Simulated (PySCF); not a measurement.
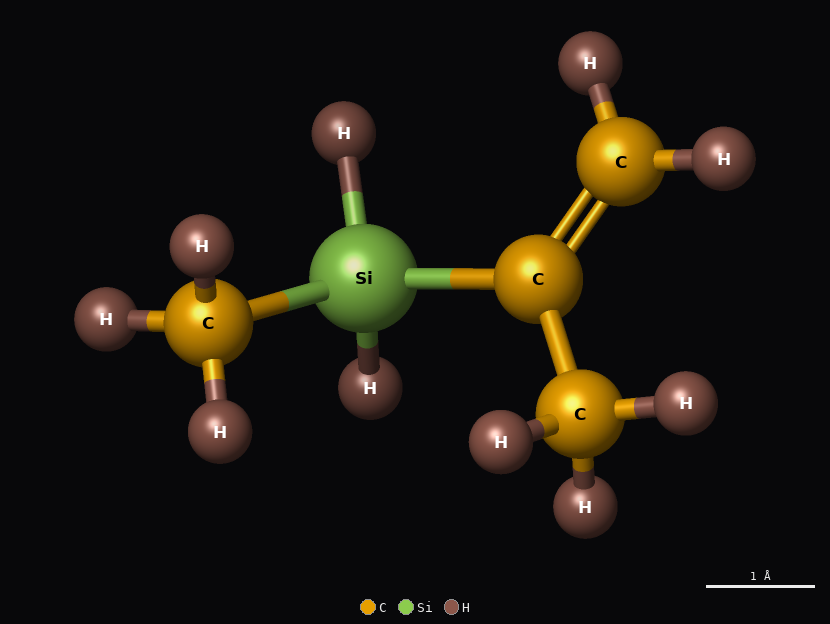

A ball-and-stick model of a molecule. Multiple sticks mark multiple bonds (one Kekulé form).

Count the atoms of each element.

Answer. C₄H₁₀Si, 15 atoms: 4 carbon, 10 hydrogen and 1 silicon.

Give the symmetry (Schoenflies symbol).

Answer. C1.

Name functional groups in it.

Answer. Among them: alkene, Si–H bond.

Count the bonded pairs by element.

Answer. 8 C–H, 2 C–C, 2 C–Si, 2 Si–H.

The parts below concern this one geometry. Atoms keep their numbers from picture to picture. Computed geometry: PBE0-D3(BJ)/def2-SVP optimisation. No frequency run is at hand to confirm it as a minimum.

**Charges**

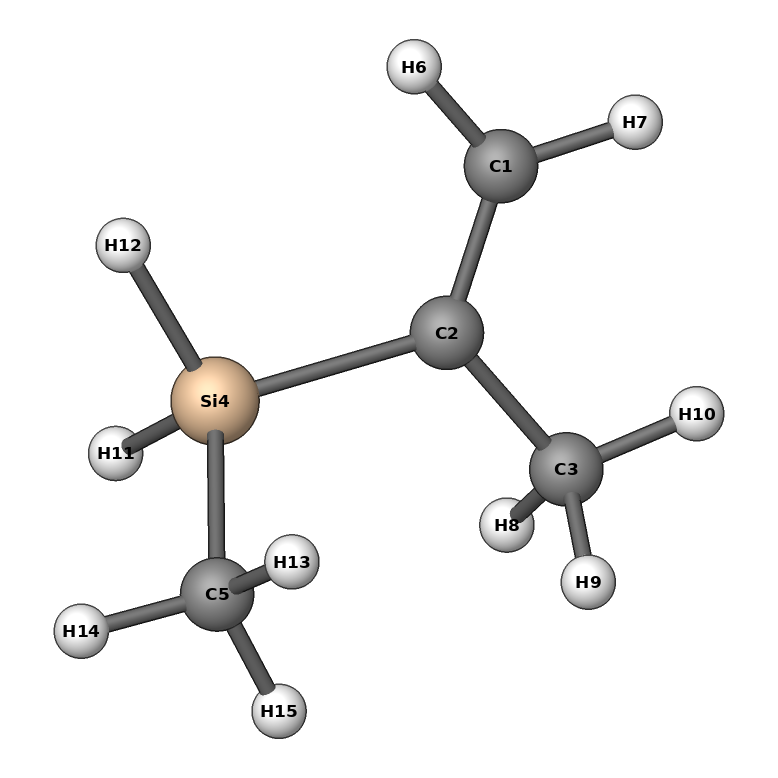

The questions are on Mulliken charges. No frequency run is at hand to confirm it as a minimum. Properties computed with PBE0/pcSseg-1 in chloroform (IEF-PCM) (PySCF 2.14.0).

Give the Mulliken charges atom by atom.

```
atom  value (e)
  C1      −0.13
  C2      −0.58
  C3      −0.21
 Si4       0.70
  C5      −0.65
  H6       0.12
  H7       0.12
  H8       0.14
  H9       0.14
 H10       0.12
 H11      −0.10
 H12      −0.11
 H13       0.15
 H14       0.15
 H15       0.15
```

**Dipole moment**

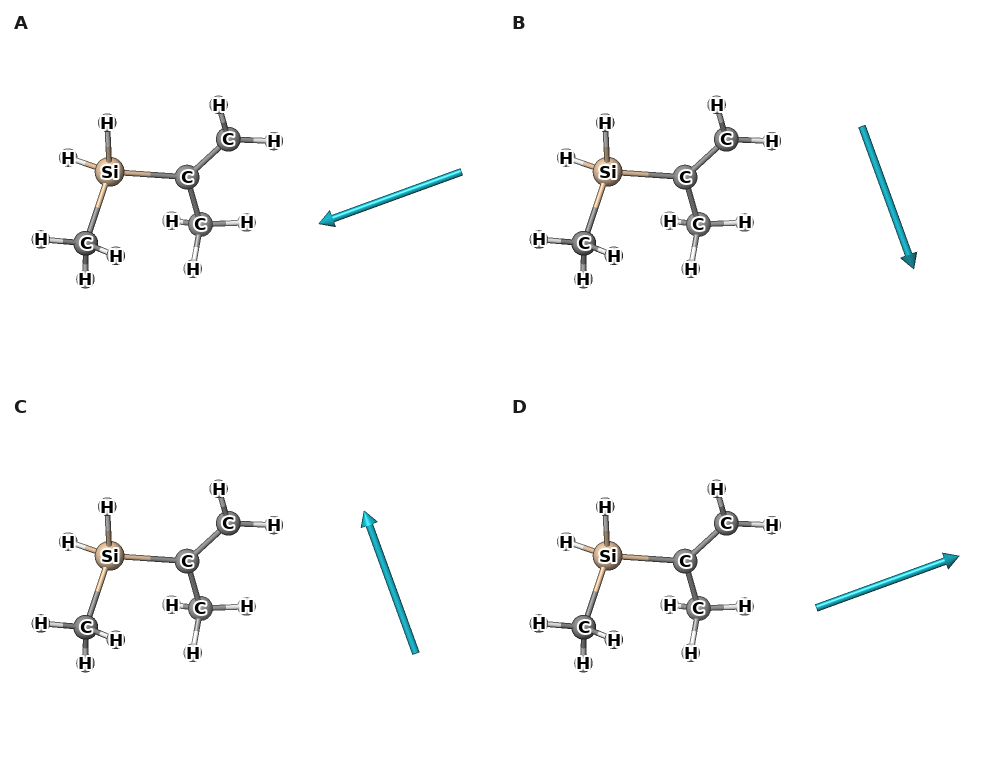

The same molecule four times, each with an arrow. No frequency run is at hand to confirm it as a minimum. Level of theory: BHandHLYP/aug-pcX-1 (pcseg-1 on H) (def2-SVPD on Si), gas phase (PySCF 2.14.0).

Which arrow points along the dipole moment, from the negative to the positive end?

Answer. B. The dipole moment is 0.80 D.

**Bond orders**

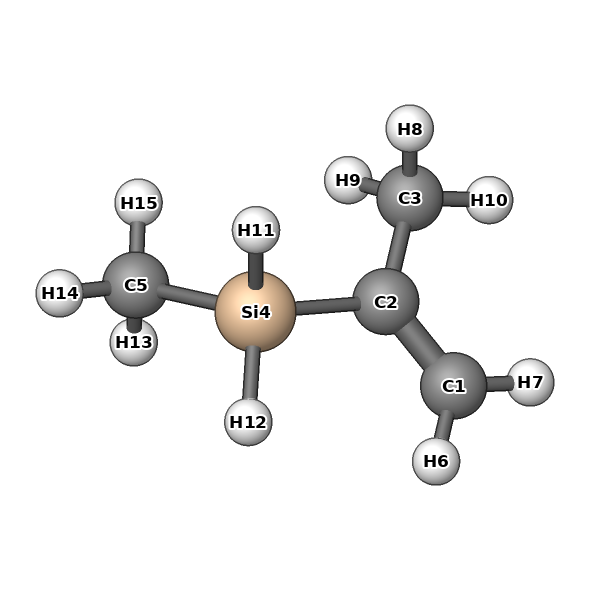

The thickness of each stick grows with its Mayer bond order. No frequency run is at hand to confirm it as a minimum. Method: PBE0/pcSseg-1 in chloroform (IEF-PCM) (PySCF 2.14.0).

Which bond has the lowest Mayer bond order?

Answer. C2–Si4, 0.86, at 1.883 Å.

List the Mayer bond orders of C1–C2, C1–H6, C1–H7, C2–C3, C2–Si4, C3–H8, C3–H9, C3–H10, Si4–C5, Si4–H11, Si4–H12, C5–H13, C5–H14, C5–H15.

```
   bond  Mayer order  length (Å)
  C1–C2         1.97       1.341
  C1–H6         0.95       1.095
  C1–H7         0.95       1.098
  C2–C3         1.04       1.503
 C2–Si4         0.86       1.883
  C3–H8         0.95       1.103
  C3–H9         0.95       1.103
 C3–H10         0.96       1.101
 Si4–C5         0.96       1.882
Si4–H11         0.94       1.500
Si4–H12         0.94       1.496
 C5–H13         0.95       1.101
 C5–H14         0.96       1.101
 C5–H15         0.95       1.101
```

Mulliken values depend strongly on the basis set and can even reverse the polarity of a bond.

Run times: 3 timed runs behind this (inputs of 15 atoms) took 39 to 73 s of wall time each, on one thread (processor not recorded). For example: PBE0/pcSseg-1 NMR shielding, 41 s; PBE0-D3(BJ)/def2-SVP geometry optimisation, 73 s. This isn't a like-for-like benchmark.
